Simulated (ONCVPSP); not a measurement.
**Se: generating and testing an ONCV potential**

Task: generate the file, and judge it by its errors in other configurations, its logarithmic derivatives, its ghosts and its cutoff.

Method: ONCVPSP 4.0.1.1 (patched build), PBE, scalar-relativistic.

### Step 1. Starting point

Typed settings, in words:

| Quantity | Value |
| --- | --- |
| element | selenium (Se, Z = 34) |
| type | optimised norm-conserving Vanderbilt (ONCV) |
| frozen core | [Ne] |
| valence charge | 24 |
| reference configuration | 3s2 3p6 3d10 4s1.5 4p4.5 |
| partial waves | 3s+4s: rc 1.05 bohr, ncon 5, nbas 9, qcut 13.9 1/bohr, 2 projectors; 3p+4p: rc 1.15 bohr, ncon 4, nbas 7, qcut 14.2 1/bohr, 2 projectors; 3d: rc 0.65 bohr, ncon 5, nbas 9, qcut 23.6 1/bohr, 2 projectors, debl 3.5 Ha |
| local potential | polynomial inside 0.60 bohr (lpopt 5, dvloc0 4 Ha) |
| core correction | Teter function, fcfact 5.5, rcfact 1.1 |

The nodes and maxima of the atom's own shells, from an earlier all-electron run, set the scale for the radii.

All-electron outer shells of the reference configuration (PBE, scalar-relativistic, ld1.x):

```json
{"shell": "2s", "level (eV)": "-1608.01", "outermost node (bohr)": "0.06", "outermost maximum (bohr)": "0.17"}
{"shell": "2p", "level (eV)": "-1414.43", "outermost node (bohr)": "–", "outermost maximum (bohr)": "0.13"}
{"shell": "3s", "level (eV)": "-214.34", "outermost node (bohr)": "0.24", "outermost maximum (bohr)": "0.50"}
{"shell": "3p", "level (eV)": "-153.80", "outermost node (bohr)": "0.21", "outermost maximum (bohr)": "0.50"}
{"shell": "3d", "level (eV)": "-53.93", "outermost node (bohr)": "–", "outermost maximum (bohr)": "0.45"}
{"shell": "4s", "level (eV)": "-17.71", "outermost node (bohr)": "0.70", "outermost maximum (bohr)": "1.51"}
{"shell": "4p", "level (eV)": "-6.82", "outermost node (bohr)": "0.74", "outermost maximum (bohr)": "1.80"}
```

### Step 2. Generation

Se.dat

```
# ATOM AND REFERENCE CONFIGURATION
# atsym  z   nc   nv     iexc    psfile
  Se 34.00    3    5        4      upf
#
#   n    l    f
    1    0    2.00
    2    0    2.00
    2    1    6.00
    3    0    2.00
    3    1    6.00
    3    2   10.00
    4    0    1.50
    4    1    4.50
#
# PSEUDOPOTENTIAL AND OPTIMIZATION
# lmax
    2
#
#   l,   rc,      ep,       ncon, nbas, qcut
    0    1.05    0.00    5    9   13.90
    1    1.15    0.00    4    7   14.20
    2    0.65    0.00    5    9   23.60
#
# LOCAL POTENTIAL
# lloc, lpopt,  rc(5),   dvloc0
    4    5    0.60    4.00
#
# VANDERBILT-KLEINMAN-BYLANDER PROJECTORs
# l, nproj, debl
    0    2    0.90
    1    2    1.60
    2    2    3.50
#
# MODEL CORE CHARGE
# icmod, fcfact, rcfact
    3    5.50    1.10
#
# LOG DERIVATIVE ANALYSIS
# epsh1, epsh2, depsh
   -9.00    5.00    0.04
#
# OUTPUT GRID
# rlmax, drl
    6.00    0.01
#
# TEST CONFIGURATIONS
# ncnf
    4
# nvcnf
#   n    l    f
    5
    3    0    2.00
    3    1    6.00
    3    2   10.00
    4    0    2.00
    4    1    4.00
#
    5
    3    0    2.00
    3    1    6.00
    3    2   10.00
    4    0    2.00
    4    1    3.00
#
    5
    3    0    2.00
    3    1    6.00
    3    2   10.00
    4    0    2.00
    4    1    2.00
#
    5
    3    0    1.00
    3    1    6.00
    3    2   10.00
    4    0    2.00
    4    1    4.00
#
```

Launch:

```
$ oncvpsp.x < Se.dat > Se.out
```

What the program wrote to Se.out (without the consistency checks and plot data):

```text
ONCVPSP  (Optimized Norm-Conservinng Vanderbilt PSeudopotential)
scalar-relativistic version 4.0.1.1, modified

#   n    l    f        energy (Ha)
    1    0    2.00    -4.5958626E+02
    2    0    2.00    -5.9093438E+01
    2    1    6.00    -5.1979217E+01
    3    0    2.00    -7.8768673E+00
    3    1    6.00    -5.6521696E+00
    3    2   10.00    -1.9818995E+00
    4    0    1.50    -6.5074975E-01
    4    1    4.50    -2.5080195E-01

Reference configufation results
  iterations    24
  all-electron total energy (Ha)   -2.42976450D+03

Begin loop to  construct optimized pseudo wave functions
and semi-local pseudopoentials for all angular momenta

Calculating optimized projector #   1

 for l=   0

    Fraction of norm inside rc  0.972506
    Optimizing pswf for qcut=  13.90 a_B^-1,  ecut=  96.62 Ha
    Residual kinetic energy error=  1.61D-06 Ha

    Energy error per electron        Cutoff
         Ha          eV             Ha
         0.01000     0.27211       52.76
         0.00100     0.02721       68.12
         0.00010     0.00272       79.67
         0.00001     0.00027       88.91

Calculating optimized projector #   2

 for l=   0

    Fraction of norm inside rc  0.096331
    Optimizing pswf for qcut=  13.90 a_B^-1,  ecut=  96.62 Ha
    Residual kinetic energy error=  1.59D-06 Ha

    Energy error per electron        Cutoff
         Ha          eV             Ha
         0.01000     0.27211       42.76
         0.00100     0.02721       63.15
         0.00010     0.00272       77.49
         0.00001     0.00027       88.35

Calculating optimized projector #   1

 for l=   1

    Fraction of norm inside rc  0.976204
    Optimizing pswf for qcut=  14.20 a_B^-1,  ecut= 100.77 Ha
    Residual kinetic energy error=  3.36D-08 Ha

    Energy error per electron        Cutoff
         Ha          eV             Ha
         0.01000     0.27211       53.26
         0.00100     0.02721       65.57
         0.00010     0.00272       75.76
         0.00001     0.00027       84.63

Calculating optimized projector #   2

 for l=   1

    Fraction of norm inside rc  0.067903
    Optimizing pswf for qcut=  14.20 a_B^-1,  ecut= 100.77 Ha
    Residual kinetic energy error=  1.80D-08 Ha

    Energy error per electron        Cutoff
         Ha          eV             Ha
         0.01000     0.27211       41.07
         0.00100     0.02721       55.98
         0.00010     0.00272       68.93
         0.00001     0.00027       79.91

   Wellstate for l =  2  n =  4
     eigenvalue =   1.5181
     asymptotic potential =   2.0181
     half-point radius =  1.8263

Calculating optimized projector #   1

 for l=   2

    Fraction of norm inside rc  0.612613
    Optimizing pswf for qcut=  23.59 a_B^-1,  ecut= 278.15 Ha
    Residual kinetic energy error=  3.92D-05 Ha

    Energy error per electron        Cutoff
         Ha          eV             Ha
         0.01000     0.27211      201.92
         0.00100     0.02721      237.07
         0.00010     0.00272      265.18
         0.00001     0.00027      494.23

Calculating optimized projector #   2

 for l=   2

    Fraction of norm inside rc  0.071045
    Optimizing pswf for qcut=  23.59 a_B^-1,  ecut= 278.15 Ha
    Residual kinetic energy error=  1.33D-05 Ha

    Energy error per electron        Cutoff
         Ha          eV             Ha
         0.01000     0.27211      175.02
         0.00100     0.02721      219.86
         0.00010     0.00272      253.71
         0.00001     0.00027      282.74

Construct Vanderbilt / Kleinmman-Bylander projectors

B matrix Hermiticity error, ll=   0
   1   2    1.6832E-03

  Orthonormal projector coefficients  2.9026E+01  4.2957E+00

B matrix Hermiticity error, ll=   1
   1   2    8.8341E-04

  Orthonormal projector coefficients  6.7875E+01  4.6082E+00

B matrix Hermiticity error, ll=   2
   1   2    8.4871E-04

  Orthonormal projector coefficients -3.7819E+01 -9.2484E+00

Model core correction analysis
  based on d2Exc/dn_idn_j

d2excae - all-electron derivatives

   -4.942580D-02   -4.655537D-02   -3.859328D-02   -3.516151D-03
   -1.890001D-03
   -4.655548D-02   -4.559212D-02   -3.826231D-02   -3.959164D-03
   -2.140261D-03
   -3.859357D-02   -3.826248D-02   -3.856257D-02   -5.906358D-03
   -3.119928D-03
   -3.516034D-03   -3.959007D-03   -5.906096D-03   -3.107935D-02
   -2.456833D-02
   -1.889993D-03   -2.140240D-03   -3.119874D-03   -2.456844D-02
   -2.421140D-02

d2excps - pseudofunction derivatives with no core correction

   -5.098841D-02   -4.679931D-02   -4.380775D-02   -3.939742D-03
   -2.069486D-03
   -4.679930D-02   -4.585665D-02   -4.256910D-02   -3.963826D-03
   -2.167034D-03
   -4.380819D-02   -4.256918D-02   -4.198265D-02   -6.359848D-03
   -3.400984D-03
   -3.939028D-03   -3.963661D-03   -6.359595D-03   -3.112540D-02
   -2.457535D-02
   -2.069472D-03   -2.167011D-03   -3.400937D-03   -2.457546D-02
   -2.421143D-02

rms 2nd derivative error    2.066906E-03

rmatch, rhocmatch    0.2680  221.0656

Teter function model core charge with specified parameters

d2excps - pseudofunction derivatives with core correction

   -4.647706D-02   -4.557455D-02   -4.269037D-02   -3.419955D-03
   -1.961748D-03
   -4.557452D-02   -4.558158D-02   -4.224505D-02   -3.814600D-03
   -2.135855D-03
   -4.269043D-02   -4.224513D-02   -4.158928D-02   -6.226056D-03
   -3.368308D-03
   -3.419824D-03   -3.814436D-03   -6.225805D-03   -3.106609D-02
   -2.456267D-02
   -1.961734D-03   -2.135834D-03   -3.368262D-03   -2.456278D-02
   -2.420846D-02

rms 2nd derivative error    1.849036E-03

Pseudoatom total energy -372.271041

Diagnostic tests using Vanderbilt-Kleinman-Bylander pseudopotentials
  1 or more projectors used as specified by nproj input data

   l    rcore       rmatch      e in        delta e   norm test  slope test

   0   1.0546711   1.0866932  -7.8768673   0.0000275   1.0003678   1.0003267
   0   1.0546711   1.0866932  -0.6507498   0.0000205   1.0000706   1.0000504

   1   1.1536837   1.1887121  -5.6521696   0.0006995   0.9999265   0.9999882
   1   1.1536837   1.1887121  -0.2508019   0.0000658   1.0002387   0.9999939

   2   0.6535497   0.6733928  -1.9818995  -0.0000596   1.0003052   1.0003139
   2   0.6535497   0.6733928   1.5181005  -0.0001421   1.0006972   1.0006972

 Testing for bound ghosts
   n   l    E NL Schr. Eq   E Basis Diag.   E Cutoff

   1   0       -7.876840       -7.876838    315.71
   2   0       -0.650729       -0.563340    315.71

   2   1       -5.651470       -5.651461    168.96
   3   1       -0.250736       -0.125395    168.96

   3   2       -1.981959       -1.958156   1036.78

 Testing for highly-localized positive-energy ghosts
       l    <radius>/rc     E Basis Diag.   E Cutoff

       1        0.253685      115.232985    168.96  WARNING - GHOST(+)

Test configuration 0

   n   l     f        eae           eps        diff
   1   0  2.0000 -459.58626147
   2   0  2.0000  -59.09343843
   2   1  6.0000  -51.97921678
   3   0  2.0000   -7.87686731   -7.87683979    2.75D-05
   3   1  6.0000   -5.65216962   -5.65147008    7.00D-04
   3   2 10.0000   -1.98189950   -1.98195909   -5.96D-05
   4   0  1.5000   -0.65074975   -0.65072925    2.05D-05
   4   1  4.5000   -0.25080195   -0.25073614    6.58D-05

    Total energies and differences
      AE_ref= -2.42976450D+03  AE_tst= -2.42976450D+03  dif=  0.00D+00
      PS_ref= -3.72271041D+02  PS_tst= -3.72271041D+02  dif=  1.31D-12
      PSP excitation error= -1.31D-12

Test configuration 1

   n   l     f        eae           eps        diff
   1   0  2.0000 -459.55540933
   2   0  2.0000  -59.06346228
   2   1  6.0000  -51.94933099
   3   0  2.0000   -7.84646070   -7.84626058    2.00D-04
   3   1  6.0000   -5.62191104   -5.62113006    7.81D-04
   3   2 10.0000   -1.95230395   -1.95222282    8.11D-05
   4   0  2.0000   -0.63530042   -0.63526852    3.19D-05
   4   1  4.0000   -0.23929200   -0.23922486    6.71D-05

    Total energies and differences
      AE_ref= -2.42976450D+03  AE_tst= -2.42996348D+03  dif= -1.99D-01
      PS_ref= -3.72271041D+02  PS_tst= -3.72470059D+02  dif= -1.99D-01
      PSP excitation error=  3.52D-05

Test configuration 2

   n   l     f        eae           eps        diff
   1   0  2.0000 -459.94626711
   2   0  2.0000  -59.45124352
   2   1  6.0000  -52.33751397
   3   0  2.0000   -8.23244357   -8.23217901    2.65D-04
   3   1  6.0000   -6.00783338   -6.00693522    8.98D-04
   3   2 10.0000   -2.33760164   -2.33748718    1.14D-04
   4   0  2.0000   -0.98705246   -0.98698951    6.30D-05
   4   1  3.0000   -0.56618812   -0.56608333    1.05D-04

    Total energies and differences
      AE_ref= -2.42976450D+03  AE_tst= -2.42956493D+03  dif=  2.00D-01
      PS_ref= -3.72271041D+02  PS_tst= -3.72071532D+02  dif=  2.00D-01
      PSP excitation error=  5.82D-05

Test configuration 3

   n   l     f        eae           eps        diff
   1   0  2.0000 -460.40626776
   2   0  2.0000  -59.90500246
   2   1  6.0000  -52.79205652
   3   0  2.0000   -8.68249154   -8.68217659    3.15D-04
   3   1  6.0000   -6.45771085   -6.45663338    1.08D-03
   3   2 10.0000   -2.78616712   -2.78604901    1.18D-04
   4   0  2.0000   -1.38307407   -1.38298372    9.03D-05
   4   1  2.0000   -0.93578866   -0.93564284    1.46D-04

    Total energies and differences
      AE_ref= -2.42976450D+03  AE_tst= -2.42881713D+03  dif=  9.47D-01
      PS_ref= -3.72271041D+02  PS_tst= -3.71323746D+02  dif=  9.47D-01
      PSP excitation error=  6.56D-05

Test configuration 4

   n   l     f        eae           eps        diff
   1   0  2.0000 -460.67980936
   2   0  2.0000  -60.06636068
   2   1  6.0000  -52.96255414
   3   0  1.0000   -8.72078544   -8.73040426   -9.62D-03
   3   1  6.0000   -6.48795947   -6.48834277   -3.83D-04
   3   2 10.0000   -2.79853873   -2.80508788   -6.55D-03
   4   0  2.0000   -1.09061020   -1.09100948   -3.99D-04
   4   1  4.0000   -0.63515303   -0.63505448    9.85D-05

    Total energies and differences
      AE_ref= -2.42976450D+03  AE_tst= -2.42169117D+03  dif=  8.07D+00
      PS_ref= -3.72271041D+02  PS_tst= -3.64190942D+02  dif=  8.08D+00
      PSP excitation error= -6.77D-03
```

It took 6.3 s on 1 thread of Neoverse-N1, shared host.

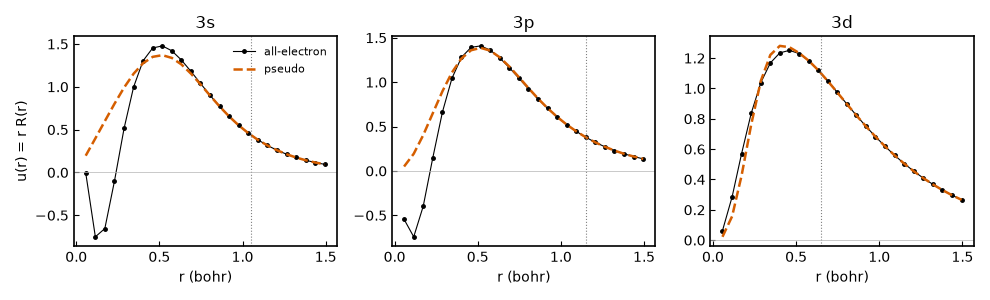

All-electron and pseudo partial waves (3s, 3p, 3d), with the matching radii dotted. The curves join 26 sampled radii, too few to resolve the innermost nodes.

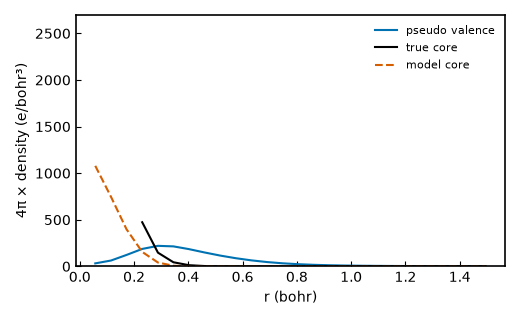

Valence density, true core and model core. The true core is left out near the nucleus, where the program caps it.

### Step 3. Transferability, from the output's test configurations

The tests as a table, with energies relative to 3s2 3p6 3d10 4s1.5 4p4.5.

| valence configuration | charge | ΔE all-electron (eV) | error AE − PS (meV) |
| --- | --- | --- | --- |
| 3s2 3p6 3d10 4s2 4p4 | 0 | -5.415 | +1.0 |
| 3s2 3p6 3d10 4s2 4p3 | +1 | 5.431 | +1.6 |
| 3s2 3p6 3d10 4s2 4p2 | +2 | 25.779 | +1.8 |
| 3s1 3p6 3d10 4s2 4p4 | +1 | 219.686 | -184 |

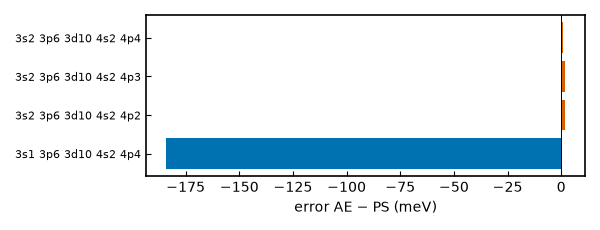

Error of the potential in each test configuration.

### Step 4. Scattering by logarithmic derivatives

Taken from the files of the generation run. The phase is arctan(r·R′/R) of the radial function R, unwrapped, with energies in Ha. A pole is an energy at which the radial function vanishes at the test radius. The pseudo phase is shifted by a multiple of π to meet the all-electron one at the reference energy. Levels narrower than the energy grid can be missing from the poles. The last column is the largest difference on the grid between −0.5 and +0.5 Ha.

```tsv
channel	radius (bohr)	reference (Ha)	poles AE	poles PS	window around the reference with phases within 0.05 rad (Ha)	largest difference near zero (rad)
s	1.07	-0.65	-7.28	-7.28	the whole range	0.000
p	1.17	-0.25	-5.25	-5.25	the whole range	0.000
d	0.66	-1.98	4.29	4.29	the whole range	0.000
```

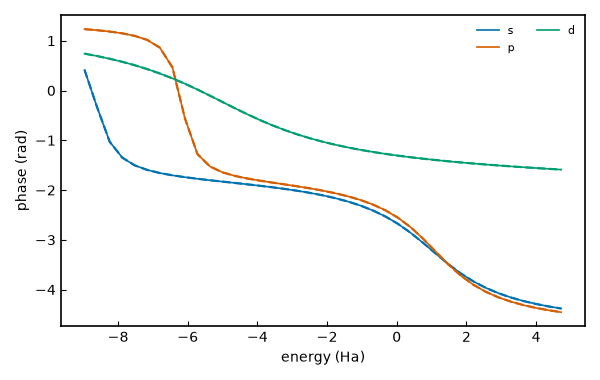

All-electron (solid) and pseudo (dashed) phases against energy.

### Step 5. Plane-wave cutoff and ghosts

From the same output: the cutoffs (Ha) at which the residual kinetic energy of the hardest occupied pseudo-wave falls to 1 and 0.1 mHa per electron are 237 Ha and 265 Ha.

The program's own ghost test: no bound ghost flagged; GHOST(+) flagged for p at 3135.6 eV.

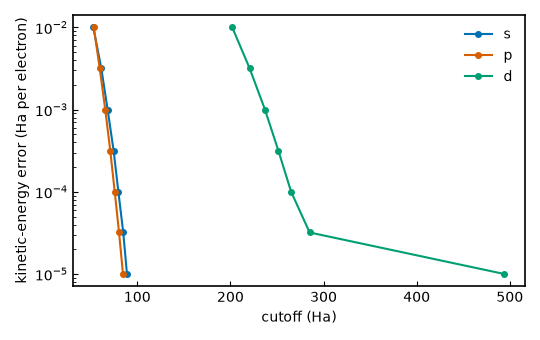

Convergence profile of the first projector's wave in each channel.

### Step 6. Outcome

```
                                                quantity                               value
  cutoffs for 1 and 0.1 mHa per electron, occupied waves                   237 Ha and 265 Ha
                                            bound ghosts                          none found
                                          GHOST(+) flags                        p at 3136 eV
                       largest miss of a reference level                         19 meV (3p)
                            largest test error (AE − PS)  -184 meV, for 3s1 3p6 3d10 4s2 4p4
largest phase difference near zero energy, channels read                           0.000 rad
 rms error of d²Exc/dn², without and with the model core                   2.07 and 1.85 mHa
```

By total energies transferability is fair for so large an energy: the largest error is 184 meV on 219.7 eV, for 3s1 3p6 3d10 4s2 4p4. That test lies far up in energy; among those under 40 eV, nearer to bonding, the largest error is 1.8 meV. By its cutoff, 237 Ha for the looser tolerance, it is very hard. At the looser tolerance the 3d wave is the slowest; 3s needs 68 Ha. It is free of bound ghosts as far as tested. Near zero energy the phases of the channels with partial waves agree within 0.001 rad. The program also flags highly localised states, GHOST(+) (p). All of this concerns the isolated atom, not yet a solid.
